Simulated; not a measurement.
**Run report: AlPH6O, molecular dynamics (part 1 of 3)**

- system: AlPH6O
- method: RKS PBE-D4/def2-SVP

It belongs to a series of runs on one base structure; here: dynamics from the highest image of the converged band. Figures and captions count atoms from 1; the log counts them from 0 in places.

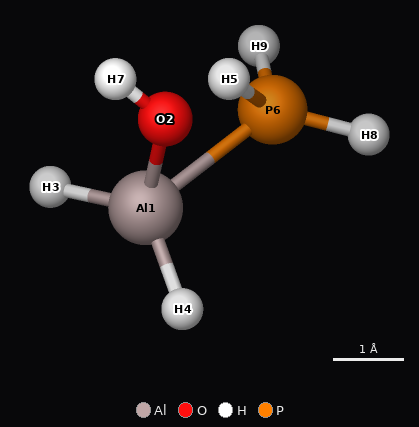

Fig. 1: The starting structure (ball-and-stick view, seen at a tilt; atoms are numbered from 1 in the order of the input). Sticks mark near contacts. Bond lengths as drawn: Al–H 1.60 Å, Al–O 1.89 Å, Al–P 2.46 Å, H–O 0.98 Å and H–P 1.42 to 1.67 Å.

The input:
```yaml
crystal:
  periodic: [false, false, false]
  atoms:
    - { symbol: Al, position_ang: [-0.007808, 1.138692, -0.429084] }
    - { symbol: O, position_ang: [0.980353, -0.294967, -1.153812] }
    - { symbol: H, position_ang: [-1.331916, 1.418374, -1.288466] }
    - { symbol: H, position_ang: [0.9435, 2.261589, 0.188051] }
    - { symbol: H, position_ang: [0.529674, -1.05414, -0.16973] }
    - { symbol: P, position_ang: [-0.410256, -0.687772, 1.164429] }
    - { symbol: H, position_ang: [0.849772, -0.622475, -2.063431] }
    - { symbol: H, position_ang: [0.114725, -0.811269, 2.482955] }
    - { symbol: H, position_ang: [-1.667944, -1.347934, 1.268987] }
basis:
  gaussian: { orbitals: def2-SVP }
hamiltonian:
  xc: pbe
  dispersion: d4
md:
  timestep: 0.5
  n_steps: 200
  ensemble: nve
  temperature: 100.0
  initial_velocities: maxwell_boltzmann
  seed: 11077
```

Command:
```bash
dft run input.yaml --threads 2 --pin off --max-ram 3072MiB --backend cpu --events-out ev --progress --plain --runs-dir out
```

Log:
```
Engine: dft, x86_64-unknown-linux-gnu
Functional definition: PBE
  parameter kappa = 0.804
  parameter beta = 0.06672455060314922
  exchange = pbe_x(kappa = kappa, mu = beta*pi^2/3)
  correlation = pbe_c(beta = beta)
891 factors; their error is unknown
mean field evaluation 1: about -18007.8872 eV, gradient 5.3e1 eV
mean field evaluation 2: about -17973.5859 eV, gradient 1.4e2 eV
mean field evaluation 4: about -18013.0414 eV, gradient 7.4e0 eV
mean field evaluation 8: about -18013.2316 eV, gradient 2.8e-1 eV
mean field evaluation 16: about -18013.2027 eV, gradient 7.2e-5 eV
mean field -18013.20274767 eV, -661.9729911896 hartree, gradient 1.4e-5 eV, S^2 0.000000; 0 other end points of the search recorded, 0 dependent functions left out
the calculation of the forces begins
reference -18013.20278656 eV, -661.9729926185 hartree; 21, 21 occupied and 59, 59 virtual orbitals, 891 factors
md step     0: t =     0.00 fs  T =   100.0 K  F+E_penalty+E_count = -18013.36445851 eV  E_kin = 0.090482 eV  conserved = -18013.27397651 eV  (26 SCF iters)
these checks for a lower state are left out or cut short: starts, cluster_reference, orbital_swaps, neighbouring_geometries, increment
891 factors; their error is unknown
mean field -18013.20051352 eV, -661.9729090862 hartree, gradient 1.2e-5 eV, S^2 0.000000; 0 other end points of the search recorded, 0 dependent functions left out
the calculation of the forces begins
reference -18013.20055245 eV, -661.9729105167 hartree; 21, 21 occupied and 59, 59 virtual orbitals, 891 factors
md step     1: t =     0.50 fs  T =    97.5 K  F+E_penalty+E_count = -18013.36220603 eV  E_kin = 0.088260 eV  conserved = -18013.27394578 eV  (27 SCF iters)
[... from here on the SCF iterations and repeated set-up lines of each step are left out, up to the last step ...]
md step     2: t =     1.00 fs  T =    90.8 K  F+E_penalty+E_count = -18013.35597194 eV  E_kin = 0.082118 eV  conserved = -18013.27385356 eV  (27 SCF iters)
md step     3: t =     1.50 fs  T =    81.2 K  F+E_penalty+E_count = -18013.34722319 eV  E_kin = 0.073495 eV  conserved = -18013.27372806 eV  (27 SCF iters)
md step     4: t =     2.00 fs  T =    71.1 K  F+E_penalty+E_count = -18013.33794502 eV  E_kin = 0.064339 eV  conserved = -18013.27360616 eV  (28 SCF iters)
md step     5: t =     2.50 fs  T =    62.5 K  F+E_penalty+E_count = -18013.33006071 eV  E_kin = 0.056539 eV  conserved = -18013.27352218 eV  (28 SCF iters)
md step     6: t =     3.00 fs  T =    56.8 K  F+E_penalty+E_count = -18013.32489038 eV  E_kin = 0.051392 eV  conserved = -18013.27349854 eV  (28 SCF iters)
md step     7: t =     3.50 fs  T =    54.5 K  F+E_penalty+E_count = -18013.32280705 eV  E_kin = 0.049270 eV  conserved = -18013.27353751 eV  (28 SCF iters)
md step     8: t =     4.00 fs  T =    54.8 K  F+E_penalty+E_count = -18013.32320953 eV  E_kin = 0.049590 eV  conserved = -18013.27361927 eV  (28 SCF iters)
md step     9: t =     4.50 fs  T =    56.5 K  F+E_penalty+E_count = -18013.32483450 eV  E_kin = 0.051126 eV  conserved = -18013.27370896 eV  (28 SCF iters)
md step    10: t =     5.00 fs  T =    58.0 K  F+E_penalty+E_count = -18013.32629465 eV  E_kin = 0.052523 eV  conserved = -18013.27377151 eV  (28 SCF iters)
md step    11: t =     5.50 fs  T =    58.4 K  F+E_penalty+E_count = -18013.32661299 eV  E_kin = 0.052825 eV  conserved = -18013.27378823 eV  (28 SCF iters)
md step    12: t =     6.00 fs  T =    57.2 K  F+E_penalty+E_count = -18013.32550383 eV  E_kin = 0.051738 eV  conserved = -18013.27376558 eV  (28 SCF iters)
md step    13: t =     6.50 fs  T =    54.8 K  F+E_penalty+E_count = -18013.32327550 eV  E_kin = 0.049547 eV  conserved = -18013.27372845 eV  (28 SCF iters)
md step    14: t =     7.00 fs  T =    51.7 K  F+E_penalty+E_count = -18013.32045707 eV  E_kin = 0.046755 eV  conserved = -18013.27370236 eV  (28 SCF iters)
md step    15: t =     7.50 fs  T =    48.3 K  F+E_penalty+E_count = -18013.31742255 eV  E_kin = 0.043727 eV  conserved = -18013.27369512 eV  (28 SCF iters)
md step    16: t =     8.00 fs  T =    44.8 K  F+E_penalty+E_count = -18013.31427141 eV  E_kin = 0.040577 eV  conserved = -18013.27369450 eV  (28 SCF iters)
md step    17: t =     8.50 fs  T =    41.3 K  F+E_penalty+E_count = -18013.31100898 eV  E_kin = 0.037328 eV  conserved = -18013.27368068 eV  (28 SCF iters)
md step    18: t =     9.00 fs  T =    37.8 K  F+E_penalty+E_count = -18013.30784688 eV  E_kin = 0.034205 eV  conserved = -18013.27364180 eV  (27 SCF iters)
md step    19: t =     9.50 fs  T =    35.1 K  F+E_penalty+E_count = -18013.30538344 eV  E_kin = 0.031801 eV  conserved = -18013.27358246 eV  (28 SCF iters)
md step    20: t =    10.00 fs  T =    34.3 K  F+E_penalty+E_count = -18013.30453355 eV  E_kin = 0.031012 eV  conserved = -18013.27352138 eV  (28 SCF iters)
md step    21: t =    10.50 fs  T =    36.2 K  F+E_penalty+E_count = -18013.30624239 eV  E_kin = 0.032761 eV  conserved = -18013.27348176 eV  (28 SCF iters)
md step    22: t =    11.00 fs  T =    41.6 K  F+E_penalty+E_count = -18013.31112208 eV  E_kin = 0.037640 eV  conserved = -18013.27348220 eV  (28 SCF iters)
md step    23: t =    11.50 fs  T =    50.4 K  F+E_penalty+E_count = -18013.31915833 eV  E_kin = 0.045628 eV  conserved = -18013.27353018 eV  (28 SCF iters)
md step    24: t =    12.00 fs  T =    61.9 K  F+E_penalty+E_count = -18013.32959317 eV  E_kin = 0.055975 eV  conserved = -18013.27361860 eV  (28 SCF iters)
md step    25: t =    12.50 fs  T =    74.4 K  F+E_penalty+E_count = -18013.34103545 eV  E_kin = 0.067307 eV  conserved = -18013.27372814 eV  (28 SCF iters)
md step    26: t =    13.00 fs  T =    86.2 K  F+E_penalty+E_count = -18013.35178519 eV  E_kin = 0.077957 eV  conserved = -18013.27382812 eV  (28 SCF iters)
md step    27: t =    13.50 fs  T =    95.5 K  F+E_penalty+E_count = -18013.36031455 eV  E_kin = 0.086428 eV  conserved = -18013.27388659 eV  (28 SCF iters)
md step    28: t =    14.00 fs  T =   101.5 K  F+E_penalty+E_count = -18013.36576554 eV  E_kin = 0.091884 eV  conserved = -18013.27388143 eV  (27 SCF iters)
md step    29: t =    14.50 fs  T =   104.4 K  F+E_penalty+E_count = -18013.36828433 eV  E_kin = 0.094472 eV  conserved = -18013.27381189 eV  (27 SCF iters)
md step    30: t =    15.00 fs  T =   105.3 K  F+E_penalty+E_count = -18013.36902063 eV  E_kin = 0.095318 eV  conserved = -18013.27370258 eV  (27 SCF iters)
md step    31: t =    15.50 fs  T =   106.3 K  F+E_penalty+E_count = -18013.36973813 eV  E_kin = 0.096143 eV  conserved = -18013.27359520 eV  (27 SCF iters)
md step    32: t =    16.00 fs  T =   109.0 K  F+E_penalty+E_count = -18013.37217009 eV  E_kin = 0.098640 eV  conserved = -18013.27353018 eV  (27 SCF iters)
md step    33: t =    16.50 fs  T =   114.8 K  F+E_penalty+E_count = -18013.37740059 eV  E_kin = 0.103871 eV  conserved = -18013.27352935 eV  (27 SCF iters)
md step    34: t =    17.00 fs  T =   123.7 K  F+E_penalty+E_count = -18013.38553350 eV  E_kin = 0.111943 eV  conserved = -18013.27359024 eV  (27 SCF iters)
md step    35: t =    17.50 fs  T =   134.9 K  F+E_penalty+E_count = -18013.39573575 eV  E_kin = 0.122043 eV  conserved = -18013.27369321 eV  (28 SCF iters)
md step    36: t =    18.00 fs  T =   146.7 K  F+E_penalty+E_count = -18013.40655032 eV  E_kin = 0.132737 eV  conserved = -18013.27381296 eV  (27 SCF iters)
md step    37: t =    18.50 fs  T =   157.4 K  F+E_penalty+E_count = -18013.41630349 eV  E_kin = 0.142378 eV  conserved = -18013.27392520 eV  (27 SCF iters)
md step    38: t =    19.00 fs  T =   165.2 K  F+E_penalty+E_count = -18013.42349146 eV  E_kin = 0.149483 eV  conserved = -18013.27400803 eV  (26 SCF iters)
md step    39: t =    19.50 fs  T =   169.2 K  F+E_penalty+E_count = -18013.42711971 eV  E_kin = 0.153080 eV  conserved = -18013.27403997 eV  (28 SCF iters)
md step    40: t =    20.00 fs  T =   169.1 K  F+E_penalty+E_count = -18013.42700764 eV  E_kin = 0.153004 eV  conserved = -18013.27400402 eV  (27 SCF iters)
md step    41: t =    20.50 fs  T =   165.9 K  F+E_penalty+E_count = -18013.42400888 eV  E_kin = 0.150112 eV  conserved = -18013.27389670 eV  (27 SCF iters)
md step    42: t =    21.00 fs  T =   161.7 K  F+E_penalty+E_count = -18013.42000665 eV  E_kin = 0.146264 eV  conserved = -18013.27374230 eV  (27 SCF iters)
md step    43: t =    21.50 fs  T =   159.0 K  F+E_penalty+E_count = -18013.41750475 eV  E_kin = 0.143909 eV  conserved = -18013.27359527 eV  (28 SCF iters)
md step    44: t =    22.00 fs  T =   160.6 K  F+E_penalty+E_count = -18013.41880405 eV  E_kin = 0.145286 eV  conserved = -18013.27351852 eV  (28 SCF iters)
md step    45: t =    22.50 fs  T =   167.5 K  F+E_penalty+E_count = -18013.42509123 eV  E_kin = 0.151546 eV  conserved = -18013.27354513 eV  (27 SCF iters)
md step    46: t =    23.00 fs  T =   179.4 K  F+E_penalty+E_count = -18013.43598231 eV  E_kin = 0.162328 eV  conserved = -18013.27365413 eV  (27 SCF iters)
md step    47: t =    23.50 fs  T =   194.6 K  F+E_penalty+E_count = -18013.44983706 eV  E_kin = 0.176049 eV  conserved = -18013.27378846 eV  (27 SCF iters)
md step    48: t =    24.00 fs  T =   210.7 K  F+E_penalty+E_count = -18013.46458803 eV  E_kin = 0.190690 eV  conserved = -18013.27389775 eV  (27 SCF iters)
md step    49: t =    24.50 fs  T =   226.0 K  F+E_penalty+E_count = -18013.47848538 eV  E_kin = 0.204520 eV  conserved = -18013.27396507 eV  (27 SCF iters)
md step    50: t =    25.00 fs  T =   239.1 K  F+E_penalty+E_count = -18013.49037868 eV  E_kin = 0.216381 eV  conserved = -18013.27399764 eV  (27 SCF iters)
md step    51: t =    25.50 fs  T =   249.4 K  F+E_penalty+E_count = -18013.49964847 eV  E_kin = 0.225645 eV  conserved = -18013.27400346 eV  (27 SCF iters)
md step    52: t =    26.00 fs  T =   256.6 K  F+E_penalty+E_count = -18013.50612031 eV  E_kin = 0.232142 eV  conserved = -18013.27397873 eV  (27 SCF iters)
md step    53: t =    26.50 fs  T =   261.1 K  F+E_penalty+E_count = -18013.51013261 eV  E_kin = 0.236217 eV  conserved = -18013.27391550 eV  (27 SCF iters)
md step    54: t =    27.00 fs  T =   264.0 K  F+E_penalty+E_count = -18013.51265656 eV  E_kin = 0.238842 eV  conserved = -18013.27381413 eV  (27 SCF iters)
md step    55: t =    27.50 fs  T =   267.0 K  F+E_penalty+E_count = -18013.51527994 eV  E_kin = 0.241590 eV  conserved = -18013.27368982 eV  (27 SCF iters)
md step    56: t =    28.00 fs  T =   272.3 K  F+E_penalty+E_count = -18013.51995914 eV  E_kin = 0.246389 eV  conserved = -18013.27357015 eV  (27 SCF iters)
md step    57: t =    28.50 fs  T =   281.9 K  F+E_penalty+E_count = -18013.52857523 eV  E_kin = 0.255086 eV  conserved = -18013.27348899 eV  (27 SCF iters)
md step    58: t =    29.00 fs  T =   297.2 K  F+E_penalty+E_count = -18013.54239372 eV  E_kin = 0.268914 eV  conserved = -18013.27348016 eV  (25 SCF iters)
md step    59: t =    29.50 fs  T =   318.3 K  F+E_penalty+E_count = -18013.56153908 eV  E_kin = 0.287969 eV  conserved = -18013.27357033 eV  (27 SCF iters)
md step    60: t =    30.00 fs  T =   343.5 K  F+E_penalty+E_count = -18013.58460765 eV  E_kin = 0.310839 eV  conserved = -18013.27376830 eV  (27 SCF iters)
md step    61: t =    30.50 fs  T =   369.7 K  F+E_penalty+E_count = -18013.60858922 eV  E_kin = 0.334539 eV  conserved = -18013.27405019 eV  (27 SCF iters)
md step    62: t =    31.00 fs  T =   392.3 K  F+E_penalty+E_count = -18013.62931501 eV  E_kin = 0.354970 eV  conserved = -18013.27434495 eV  (27 SCF iters)
md step    63: t =    31.50 fs  T =   406.8 K  F+E_penalty+E_count = -18013.64261134 eV  E_kin = 0.368074 eV  conserved = -18013.27453692 eV  (27 SCF iters)
md step    64: t =    32.00 fs  T =   410.6 K  F+E_penalty+E_count = -18013.64606872 eV  E_kin = 0.371564 eV  conserved = -18013.27450467 eV  (27 SCF iters, 3 dispersion substeps)
md step    65: t =    32.50 fs  T =   405.1 K  F+E_penalty+E_count = -18013.64078220 eV  E_kin = 0.366577 eV  conserved = -18013.27420486 eV  (27 SCF iters, 3 dispersion substeps)
md step    66: t =    33.00 fs  T =   395.7 K  F+E_penalty+E_count = -18013.63181558 eV  E_kin = 0.358059 eV  conserved = -18013.27375628 eV  (27 SCF iters, 3 dispersion substeps)
md step    67: t =    33.50 fs  T =   389.9 K  F+E_penalty+E_count = -18013.62625119 eV  E_kin = 0.352829 eV  conserved = -18013.27342257 eV  (27 SCF iters, 3 dispersion substeps)
md step    68: t =    34.00 fs  T =   393.2 K  F+E_penalty+E_count = -18013.62922642 eV  E_kin = 0.355789 eV  conserved = -18013.27343781 eV  (27 SCF iters, 3 dispersion substeps)
md step    69: t =    34.50 fs  T =   405.3 K  F+E_penalty+E_count = -18013.64052115 eV  E_kin = 0.366715 eV  conserved = -18013.27380653 eV  (27 SCF iters, 3 dispersion substeps)
md step    70: t =    35.00 fs  T =   420.2 K  F+E_penalty+E_count = -18013.65451015 eV  E_kin = 0.380215 eV  conserved = -18013.27429538 eV  (27 SCF iters, 3 dispersion substeps)
md step    71: t =    35.50 fs  T =   429.9 K  F+E_penalty+E_count = -18013.66359653 eV  E_kin = 0.388970 eV  conserved = -18013.27462701 eV  (27 SCF iters, 3 dispersion substeps)
md step    72: t =    36.00 fs  T =   428.5 K  F+E_penalty+E_count = -18013.66238938 eV  E_kin = 0.387725 eV  conserved = -18013.27466485 eV  (27 SCF iters, 3 dispersion substeps)
md step    73: t =    36.50 fs  T =   415.0 K  F+E_penalty+E_count = -18013.64990954 eV  E_kin = 0.375467 eV  conserved = -18013.27444280 eV  (27 SCF iters, 3 dispersion substeps)
md step    74: t =    37.00 fs  T =   392.5 K  F+E_penalty+E_count = -18013.62925454 eV  E_kin = 0.355171 eV  conserved = -18013.27408316 eV  (27 SCF iters, 3 dispersion substeps)
md step    75: t =    37.50 fs  T =   367.0 K  F+E_penalty+E_count = -18013.60581957 eV  E_kin = 0.332108 eV  conserved = -18013.27371157 eV  (27 SCF iters, 3 dispersion substeps)
md step    76: t =    38.00 fs  T =   344.7 K  F+E_penalty+E_count = -18013.58534581 eV  E_kin = 0.311929 eV  conserved = -18013.27341672 eV  (27 SCF iters, 3 dispersion substeps)
md step    77: t =    38.50 fs  T =   330.7 K  F+E_penalty+E_count = -18013.57247079 eV  E_kin = 0.299224 eV  conserved = -18013.27324631 eV  (26 SCF iters, 3 dispersion substeps)
md step    78: t =    39.00 fs  T =   327.9 K  F+E_penalty+E_count = -18013.56990085 eV  E_kin = 0.296682 eV  conserved = -18013.27321901 eV  (27 SCF iters, 3 dispersion substeps)
md step    79: t =    39.50 fs  T =   336.8 K  F+E_penalty+E_count = -18013.57806746 eV  E_kin = 0.304732 eV  conserved = -18013.27333582 eV  (27 SCF iters, 3 dispersion substeps)
md step    80: t =    40.00 fs  T =   355.3 K  F+E_penalty+E_count = -18013.59510510 eV  E_kin = 0.321519 eV  conserved = -18013.27358572 eV  (27 SCF iters, 3 dispersion substeps)
md step    81: t =    40.50 fs  T =   379.2 K  F+E_penalty+E_count = -18013.61706855 eV  E_kin = 0.343127 eV  conserved = -18013.27394192 eV  (27 SCF iters, 3 dispersion substeps)
md step    82: t =    41.00 fs  T =   402.4 K  F+E_penalty+E_count = -18013.63844056 eV  E_kin = 0.364093 eV  conserved = -18013.27434767 eV  (27 SCF iters, 3 dispersion substeps)
md step    83: t =    41.50 fs  T =   418.2 K  F+E_penalty+E_count = -18013.65313005 eV  E_kin = 0.378434 eV  conserved = -18013.27469603 eV  (27 SCF iters, 3 dispersion substeps)
md step    84: t =    42.00 fs  T =   421.5 K  F+E_penalty+E_count = -18013.65621572 eV  E_kin = 0.381389 eV  conserved = -18013.27482679 eV  (27 SCF iters, 3 dispersion substeps)
md step    85: t =    42.50 fs  T =   410.9 K  F+E_penalty+E_count = -18013.64637512 eV  E_kin = 0.371787 eV  conserved = -18013.27458775 eV  (27 SCF iters, 3 dispersion substeps)
md step    86: t =    43.00 fs  T =   391.2 K  F+E_penalty+E_count = -18013.62797736 eV  E_kin = 0.353995 eV  conserved = -18013.27398283 eV  (27 SCF iters, 3 dispersion substeps)
md step    87: t =    43.50 fs  T =   372.9 K  F+E_penalty+E_count = -18013.61068424 eV  E_kin = 0.337384 eV  conserved = -18013.27329988 eV  (27 SCF iters, 3 dispersion substeps)
md step    88: t =    44.00 fs  T =   366.9 K  F+E_penalty+E_count = -18013.60494625 eV  E_kin = 0.331954 eV  conserved = -18013.27299260 eV  (27 SCF iters, 3 dispersion substeps)
md step    89: t =    44.50 fs  T =   378.0 K  F+E_penalty+E_count = -18013.61534882 eV  E_kin = 0.342051 eV  conserved = -18013.27329754 eV  (27 SCF iters, 3 dispersion substeps)
md step    90: t =    45.00 fs  T =   401.5 K  F+E_penalty+E_count = -18013.63724761 eV  E_kin = 0.363256 eV  conserved = -18013.27399156 eV  (27 SCF iters, 3 dispersion substeps)
md step    91: t =    45.50 fs  T =   425.9 K  F+E_penalty+E_count = -18013.66000532 eV  E_kin = 0.385394 eV  conserved = -18013.27461134 eV  (27 SCF iters, 3 dispersion substeps)
md step    92: t =    46.00 fs  T =   440.9 K  F+E_penalty+E_count = -18013.67380622 eV  E_kin = 0.398957 eV  conserved = -18013.27484950 eV  (27 SCF iters, 3 dispersion substeps)
md step    93: t =    46.50 fs  T =   441.8 K  F+E_penalty+E_count = -18013.67443368 eV  E_kin = 0.399736 eV  conserved = -18013.27469779 eV  (27 SCF iters, 3 dispersion substeps)
md step    94: t =    47.00 fs  T =   430.3 K  F+E_penalty+E_count = -18013.66370153 eV  E_kin = 0.389376 eV  conserved = -18013.27432523 eV  (27 SCF iters, 3 dispersion substeps)
md step    95: t =    47.50 fs  T =   412.4 K  F+E_penalty+E_count = -18013.64707447 eV  E_kin = 0.373159 eV  conserved = -18013.27391521 eV  (27 SCF iters, 3 dispersion substeps)
md step    96: t =    48.00 fs  T =   394.8 K  F+E_penalty+E_count = -18013.63084371 eV  E_kin = 0.357253 eV  conserved = -18013.27359086 eV  (27 SCF iters, 3 dispersion substeps)
md step    97: t =    48.50 fs  T =   383.2 K  F+E_penalty+E_count = -18013.62010455 eV  E_kin = 0.346692 eV  conserved = -18013.27341294 eV  (26 SCF iters, 3 dispersion substeps)
md step    98: t =    49.00 fs  T =   380.5 K  F+E_penalty+E_count = -18013.61768512 eV  E_kin = 0.344282 eV  conserved = -18013.27340333 eV  (27 SCF iters, 3 dispersion substeps)
md step    99: t =    49.50 fs  T =   387.0 K  F+E_penalty+E_count = -18013.62373210 eV  E_kin = 0.350168 eV  conserved = -18013.27356387 eV  (27 SCF iters, 3 dispersion substeps)
md step   100: t =    50.00 fs  T =   399.9 K  F+E_penalty+E_count = -18013.63569131 eV  E_kin = 0.361813 eV  conserved = -18013.27387782 eV  (27 SCF iters, 3 dispersion substeps)
md step   101: t =    50.50 fs  T =   413.7 K  F+E_penalty+E_count = -18013.64865854 eV  E_kin = 0.374367 eV  conserved = -18013.27429202 eV  (27 SCF iters, 3 dispersion substeps)
md step   102: t =    51.00 fs  T =   421.8 K  F+E_penalty+E_count = -18013.65635692 eV  E_kin = 0.381670 eV  conserved = -18013.27468693 eV  (27 SCF iters, 3 dispersion substeps)
md step   103: t =    51.50 fs  T =   418.1 K  F+E_penalty+E_count = -18013.65313972 eV  E_kin = 0.378276 eV  conserved = -18013.27486408 eV  (27 SCF iters, 3 dispersion substeps)
md step   104: t =    52.00 fs  T =   400.6 K  F+E_penalty+E_count = -18013.63705378 eV  E_kin = 0.362434 eV  conserved = -18013.27461929 eV  (26 SCF iters, 3 dispersion substeps)
md step   105: t =    52.50 fs  T =   374.4 K  F+E_penalty+E_count = -18013.61270896 eV  E_kin = 0.338772 eV  conserved = -18013.27393688 eV  (26 SCF iters, 3 dispersion substeps)
md step   106: t =    53.00 fs  T =   351.4 K  F+E_penalty+E_count = -18013.59108243 eV  E_kin = 0.317914 eV  conserved = -18013.27316815 eV  (27 SCF iters, 3 dispersion substeps)
md step   107: t =    53.50 fs  T =   343.8 K  F+E_penalty+E_count = -18013.58398075 eV  E_kin = 0.311101 eV  conserved = -18013.27288011 eV  (27 SCF iters, 3 dispersion substeps)
md step   108: t =    54.00 fs  T =   356.3 K  F+E_penalty+E_count = -18013.59571162 eV  E_kin = 0.322370 eV  conserved = -18013.27334184 eV  (27 SCF iters, 3 dispersion substeps)
```

Timing: the PBE-D4/def2-SVP dynamics run behind this (9 atoms in its input) took 3 min of wall time on 2 threads of AMD EPYC 7R13 (Zen 3), with a peak memory of 0.17 GiB. The host was shared, so the time is rough. The program was a development build.
